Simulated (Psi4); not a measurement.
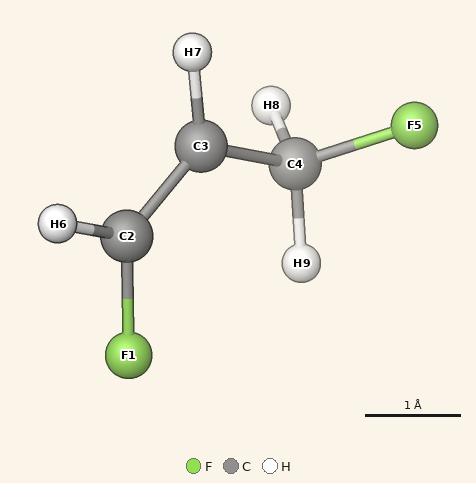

Fig. 1: The input geometry (ball-and-stick view, seen at a tilt; atoms are numbered from 1 in the order of the input). Bond lengths as drawn: C–C 1.32 to 1.48 Å, C–F 1.34 to 1.39 Å and C–H 1.08 to 1.09 Å.

## Run report: C₃H₄F₂, single-point calculation

System: C₃H₄F₂, multiplicity 3.
Method: SVWN5/6-31G*, UKS (Psi4 1.11).

The geometry is that of the parent species in another charge or spin state. The geometry comes from this level: PBE0-D4/def2-TZVP.

### Input file (job.py)
```python
import psi4

psi4.set_memory(2200000000)
psi4.set_num_threads(1)
psi4.core.set_output_file('c3h4f2.out', False)

geom = psi4.geometry("""
0 3
F     -1.771300     0.696200    -0.764200
C     -0.756800    -0.083800    -1.148800
C      0.269900    -0.355400    -0.364300
C      0.439500     0.155200     1.019400
F      1.656600     0.811400     1.133700
H     -0.888900    -0.458700    -2.156900
H      1.042400    -1.001300    -0.765600
H      0.449800    -0.666700     1.742700
H     -0.352600     0.856800     1.286900
symmetry c1
""")

psi4.set_options({
    'basis': '6-31G*',
    'reference': 'uks',
    'puream': True,
    'e_convergence': 1e-09,
    'd_convergence': 1e-08,
    'scf_type': 'pk',
    'dft_radial_points': 99,
    'dft_spherical_points': 590,
    'maxiter': 100,
})

result, w = psi4.energy("scf", dft_functional={"name": "SVWN5", "x_functionals": {"LDA_X": {}}, "c_functionals": {"LDA_C_VWN": {}}}, return_wfn=True)
psi4.oeprop(w, "LOWDIN_CHARGES", "QUADRUPOLE", "DIPOLE", title="SCF")
print(f'total energy {result:.8f} hartree = {result * 27.211386:.5f} eV')
for k, v in sorted(psi4.core.scalar_variables().items()):
    print(f'{k:45s} {v:18.10f}')
```

Command:
```bash
python job.py
```

### Output
```
=> Loading Basis Set <=

    Name: 6-31G*
    Role: ORBITAL
    Keyword: BASIS

         ---------------------------------------------------------
                                   SCF
                              UKS Reference
                        1 Threads,   2098 MiB Core
         ---------------------------------------------------------

  ==> Geometry <==

    Molecular point group: c1
    Full point group: C1

    Geometry (in Angstrom), charge = 0, multiplicity = 3:

       Center              X                  Y                   Z               Mass
    ------------   -----------------  -----------------  -----------------  -----------------
         F           -1.739321073167     0.389206062966    -0.779623263286    18.998403162730
         C           -0.724821073167    -0.390793937034    -1.164223263286    12.000000000000
         C            0.301878926833    -0.662393937034    -0.379723263286    12.000000000000
         C            0.471478926833    -0.151793937034     1.003976736714    12.000000000000
         F            1.688578926833     0.504406062966     1.118276736714    18.998403162730
         H           -0.856921073167    -0.765693937034    -2.172323263286     1.007825032230
         H            1.074378926833    -1.308293937034    -0.781023263286     1.007825032230
         H            0.481778926833    -0.973693937034     1.727276736714     1.007825032230
         H           -0.320621073167     0.549806062966     1.271476736714     1.007825032230

  Running in c1 symmetry.

  Rotational constants: A =      0.46133  B =      0.08861  C =      0.08056 [cm^-1]
  Rotational constants: A =  13830.45688  B =   2656.43761  C =   2415.24572 [MHz]
  Nuclear repulsion =  168.442552110584870

  Charge       = 0
  Multiplicity = 3
  Electrons    = 40
  Nalpha       = 21
  Nbeta        = 19

  ==> Algorithm <==

  SCF Algorithm Type is PK.
  DIIS enabled.
  MOM disabled.
  Fractional occupation disabled.
  Guess Type is SAD.
  Energy threshold   = 1.00e-09
  Density threshold  = 1.00e-08
  Integral threshold = 1.00e-12

  ==> Primary Basis <==

  Basis Set: 6-31G*
    Blend: 6-31G*
    Number of shells: 38
    Number of basis functions: 78
    Number of Cartesian functions: 83
    Spherical Harmonics?: true
    Max angular momentum: 2

  ==> DFT Potential <==

   => LibXC <=

    Version 7.1.2

   => Composite Functional: SVWN5 <=

    Slater exchange
    Vosko, Wilk & Nusair (VWN5)

    Deriv               =              1
    GGA                 =          FALSE
    Meta                =          FALSE

    Exchange Hybrid     =          FALSE
    MP2 Hybrid          =          FALSE

   => Exchange Functionals <=

    1.0000         XC_LDA_X

   => Correlation Functionals <=

    1.0000     XC_LDA_C_VWN

   => LibXC Density Thresholds  <==

    XC_LDA_C_VWN:  1.00E-15
    XC_LDA_X:  1.00E-15

   => Molecular Quadrature <=

    Radial Scheme          =       TREUTLER
    Pruning Scheme         =           NONE
    Nuclear Scheme         =       TREUTLER

    Blocking Scheme        =         OCTREE
    BS radius alpha        =              1
    Pruning alpha          =              1
    Radial Points          =             99
    Spherical Points       =            590
    Total Points           =         494916
    Total Blocks           =           3574
    Max Points             =            256
    Max Functions          =             76
    Weights Tolerance      =       1.00E-15

  ==> Integral Setup <==

  Using in-core PK algorithm.
   Calculation information:
      Number of atoms:                   9
      Number of AO shells:              38
      Number of primitives:             91
      Number of atomic orbitals:        83
      Number of basis functions:        78

      Integral cutoff                 1.00e-12
      Number of threads:                 1

  Performing in-core PK
  Using 9495642 doubles for integral storage.
  We computed 250358 shell quartets total.
  Whereas there are 274911 unique shell quartets.

  ==> DiskJK: Disk-Based J/K Matrices <==

    J tasked:                  Yes
    K tasked:                   No
    wK tasked:                  No
    Memory [MiB]:             1339
    Schwarz Cutoff:          1E-12

  Cached 100.0% of DFT collocation blocks in 0.229 [GiB].

  Minimum eigenvalue in the overlap matrix is 3.6093697180E-03.
  Reciprocal condition number of the overlap matrix is 7.6521712999E-04.
    Using symmetric orthogonalization.

  ==> Pre-Iterations <==

  SCF Guess: Superposition of Atomic Densities via on-the-fly atomic UHF (no occupation information).

   -------------------------
    Irrep   Nso     Nmo
   -------------------------
     A         78      78
   -------------------------
    Total      78      78
   -------------------------

  ==> Iterations <==

                        Total Energy        Delta E     RMS |[F,P]|

   @UKS iter SAD:  -313.64043701041049   -3.13640e+02   0.00000e+00
   @UKS iter   1:  -313.46738014438307    1.73057e-01   1.01922e-02 ADIIS/DIIS
   @UKS iter   2:  -312.98179843675200    4.85582e-01   1.56335e-02 ADIIS/DIIS
   @UKS iter   3:  -313.78853211236344   -8.06734e-01   3.48201e-03 ADIIS/DIIS
   @UKS iter   4:  -313.80904879601258   -2.05167e-02   1.87065e-03 ADIIS/DIIS
   @UKS iter   5:  -313.81752922381588   -8.48043e-03   4.69729e-04 ADIIS/DIIS
   @UKS iter   6:  -313.81786895380463   -3.39730e-04   2.24395e-04 ADIIS/DIIS
   @UKS iter   7:  -313.81798770916657   -1.18755e-04   3.58380e-05 DIIS
   @UKS iter   8:  -313.81799108941937   -3.38025e-06   1.57671e-05 DIIS
   @UKS iter   9:  -313.81799177288519   -6.83466e-07   5.15830e-06 DIIS
   @UKS iter  10:  -313.81799184208450   -6.91993e-08   2.22628e-06 DIIS
   @UKS iter  11:  -313.81799185567434   -1.35898e-08   5.20434e-07 DIIS
   @UKS iter  12:  -313.81799185642961   -7.55279e-10   1.14282e-07 DIIS
   @UKS iter  13:  -313.81799185646406   -3.44471e-11   5.60390e-08 DIIS
   @UKS iter  14:  -313.81799185647367   -9.60654e-12   6.43092e-09 DIIS
  Energy and wave function converged.

  ==> Post-Iterations <==

   Electrons on quadrature grid:
      Nalpha   =   21.0000001904 ; deviation = 1.904e-07
      Nbeta    =   19.0000001701 ; deviation = 1.701e-07
      Ntotal   =   40.0000003604 ; deviation = 3.604e-07

   @Spin Contamination Metric:   3.224159237E-03
   @S^2 Expected:                2.000000000E+00
   @S^2 Observed:                2.003224159E+00
   @S   Expected:                1.000000000E+00
   @S   Observed:                1.000000000E+00

    Orbital Energies [Eh]
    ---------------------

    Alpha Occupied:

       1A    -24.126910     2A    -24.059887     3A     -9.844793
       4A     -9.842410     5A     -9.797287     6A     -1.131040
       7A     -1.064607     8A     -0.744791     9A     -0.629146
      10A     -0.541163    11A     -0.488812    12A     -0.464865
      13A     -0.441307    14A     -0.421591    15A     -0.414743
      16A     -0.377392    17A     -0.335755    18A     -0.287158
      19A     -0.280275    20A     -0.261459    21A     -0.058016

    Alpha Virtual:

      22A      0.059196    23A      0.076906    24A      0.108028
      25A      0.120910    26A      0.130952    27A      0.145046
      28A      0.251577    29A      0.338349    30A      0.434407
      31A      0.438914    32A      0.468756    33A      0.501551
      34A      0.524685    35A      0.552880    36A      0.579385
      37A      0.659823    38A      0.708970    39A      0.783775
      40A      0.806312    41A      0.825202    42A      0.843728
      43A      0.983912    44A      1.010456    45A      1.083590
      46A      1.117760    47A      1.185125    48A      1.197910
      49A      1.204283    50A      1.297464    51A      1.314145
      52A      1.328014    53A      1.381568    54A      1.439107
      55A      1.535244    56A      1.644600    57A      1.710342
      58A      1.725659    59A      1.761720    60A      1.781026
      61A      1.800918    62A      1.848873    63A      1.884752
      64A      1.929306    65A      1.989030    66A      2.033350
      67A      2.062286    68A      2.111555    69A      2.186209
      70A      2.272033    71A      2.327933    72A      2.371539
      73A      2.460672    74A      2.543656    75A      2.698100
      76A      2.816412    77A      2.920615    78A      3.044475

    Beta Occupied:

       1A    -24.120808     2A    -24.057138     3A     -9.844902
       4A     -9.827850     5A     -9.783684     6A     -1.118630
       7A     -1.059616     8A     -0.714420     9A     -0.614786
      10A     -0.525133    11A     -0.475912    12A     -0.452090
      13A     -0.428509    14A     -0.407869    15A     -0.396421
      16A     -0.366728    17A     -0.325593    18A     -0.276041
      19A     -0.272679

    Beta Virtual:

      20A     -0.207194    21A      0.004067    22A      0.070424
      23A      0.087991    24A      0.123792    25A      0.129277
      26A      0.141653    27A      0.156378    28A      0.264942
      29A      0.357960    30A      0.453110    31A      0.465195
      32A      0.484052    33A      0.527810    34A      0.548075
      35A      0.579629    36A      0.615632    37A      0.681220
      38A      0.718183    39A      0.799247    40A      0.814431
      41A      0.840053    42A      0.850332    43A      1.005823
      44A      1.026353    45A      1.100425    46A      1.134983
      47A      1.192462    48A      1.209103    49A      1.217584
      50A      1.304116    51A      1.330465    52A      1.344458
      53A      1.419196    54A      1.462174    55A      1.543814
      56A      1.665769    57A      1.720567    58A      1.742013
      59A      1.775576    60A      1.785318    61A      1.821450
      62A      1.865161    63A      1.901170    64A      1.945931
      65A      2.008167    66A      2.044593    67A      2.085587
      68A      2.133188    69A      2.231642    70A      2.292170
      71A      2.333780    72A      2.390191    73A      2.499458
      74A      2.578065    75A      2.717040    76A      2.832412
      77A      2.925831    78A      3.062384

    Final Occupation by Irrep:
              A
    DOCC [    19 ]
    SOCC [     2 ]
    NA   [    21 ]
    NB   [    19 ]

  @UKS Final Energy:  -313.81799185647367

   => Energetics <=

    Nuclear Repulsion Energy =            168.4425521105848702
    One-Electron Energy =                -769.0343332737087394
    Two-Electron Energy =                 323.1126365584228779
    DFT Exchange-Correlation Energy =     -36.3388472517726910
    Empirical Dispersion Energy =           0.0000000000000000
    VV10 Nonlocal Energy =                  0.0000000000000000
    Total Energy =                       -313.8179918564736681

  UHF NO Occupations:
  HONO-2 :   19  A 1.9993723
  HONO-1 :   20  A 1.0000000
  HONO-0 :   21  A 1.0000000
  LUNO+0 :   22  A 0.0006277
  LUNO+1 :   23  A 0.0004245
  LUNO+2 :   24  A 0.0002172
  LUNO+3 :   25  A 0.0001082

Computation Completed

Properties will be evaluated at   0.000000,   0.000000,   0.000000 [a0]

Properties computed using the SCF density matrix

 Multipole Moments:

 ------------------------------------------------------------------------------------
     Multipole            Electronic (a.u.)      Nuclear  (a.u.)        Total (a.u.)
 ------------------------------------------------------------------------------------

 L = 1.  Multiply by 2.5417464519 to convert [e a0] to [Debye]
 Dipole X            :         -0.6514460            0.4028085           -0.2486375
 Dipole Y            :          2.6455170           -3.1846751           -0.5391581
 Dipole Z            :          0.0785098           -0.2769026           -0.1983927
 Magnitude           :                                                    0.6259966

 ------------------------------------------------------------------------------------

	total time  =         22 seconds =       0.37 minutes

Properties will be evaluated at   0.000000,   0.000000,   0.000000 [a0]

Properties computed using the SCF density matrix

 Multipole Moments:

 ------------------------------------------------------------------------------------
     Multipole            Electronic (a.u.)      Nuclear  (a.u.)        Total (a.u.)
 ------------------------------------------------------------------------------------

 L = 1.  Multiply by 2.5417464519 to convert [e a0] to [Debye]
 Dipole X            :         -0.6514460            0.4028085           -0.2486375
 Dipole Y            :          2.6455170           -3.1846751           -0.5391581
 Dipole Z            :          0.0785098           -0.2769026           -0.1983927
 Magnitude           :                                                    0.6259966

 L = 2.  Multiply by 1.3450342976 to convert [e a0^2] to [Debye ang]
 Quadrupole XX       :       -238.2169876          214.7819621          -23.4350255
 Quadrupole XY       :         -1.9905621            0.8873349           -1.1032272
 Quadrupole XZ       :       -136.6705108          135.2047395           -1.4657713
 Quadrupole YY       :        -59.2617878           38.8839340          -20.3778538
 Quadrupole YZ       :        -25.9458726           26.3282249            0.3823523
 Quadrupole ZZ       :       -168.2777076          148.9125837          -19.3651239
 Traceless XX        :        -82.9648266           80.5891355           -2.3756911
 Traceless YY        :         95.9903732          -95.3088925            0.6814806
 Traceless ZZ        :        -13.0255466           14.7197571            1.6942105

 ------------------------------------------------------------------------------------
  Lowdin Charges: (a.u.)
   Center  Symbol    Alpha    Beta     Spin     Total
       1     F     4.60617  4.42300  0.18317 -0.02917
       2     C     3.46210  2.63283  0.82927 -0.09494
       3     C     3.51970  2.66296  0.85674 -0.18265
       4     C     3.08858  3.03304  0.05555 -0.12162
       5     F     4.61312  4.54216  0.07096 -0.15529
       6     H     0.41985  0.44434 -0.02448  0.13581
       7     H     0.40550  0.42646 -0.02096  0.16803
       8     H     0.45137  0.40720  0.04417  0.14143
       9     H     0.43359  0.42801  0.00558  0.13840

  Total alpha = 21.00000, Total beta = 19.00000, Total charge =  0.00000
```

### Standard output
```
total energy -313.81799186 hartree = -8539.42251 eV
CURRENT ENERGY                                   -313.8179918565
CURRENT REFERENCE ENERGY                         -313.8179918565
DD SOLVATION ENERGY                                 0.0000000000
DFT FUNCTIONAL TOTAL ENERGY                      -313.8179918565
DFT TOTAL ENERGY                                 -313.8179918565
DFT VV10 ENERGY                                     0.0000000000
DFT XC ENERGY                                     -36.3388472518
GRID ELECTRONS ALPHA                               21.0000001904
GRID ELECTRONS BETA                                19.0000001701
GRID ELECTRONS TOTAL                               40.0000003604
NUCLEAR REPULSION ENERGY                          168.4425521106
ONE-ELECTRON ENERGY                              -769.0343332737
PCM POLARIZATION ENERGY                             0.0000000000
PE ENERGY                                           0.0000000000
SCF ITERATION ENERGY                             -313.8179918565
SCF ITERATIONS                                     14.0000000000
SCF TOTAL ENERGY                                 -313.8179918565
TWO-ELECTRON ENERGY                               323.1126365584
XC GRID RADIAL POINTS                              99.0000000000
XC GRID SPHERICAL POINTS                          590.0000000000
XC GRID TOTAL POINTS                           494916.0000000000
```

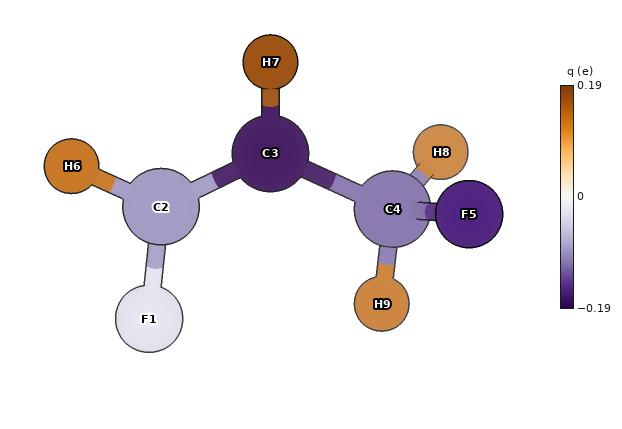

Fig. 2: Löwdin charges, as the colour of each atom (ball-and-stick view, seen at a tilt; atoms are numbered from 1 in the order of the input). By element: F −0.16 to −0.03, C −0.18 to −0.09 and H +0.14 to +0.17 e.

### Key numbers

```tsv
quantity	value
outcome	converged
total energy	−313.817992 hartree
basis functions	78
⟨S²⟩	2.003
dipole moment	1.59 D
hardware	1 thread of AMD EPYC (Zen 3), 176 GiB of memory available, shared host
wall time	23 s
peak memory	0.54 GiB
```
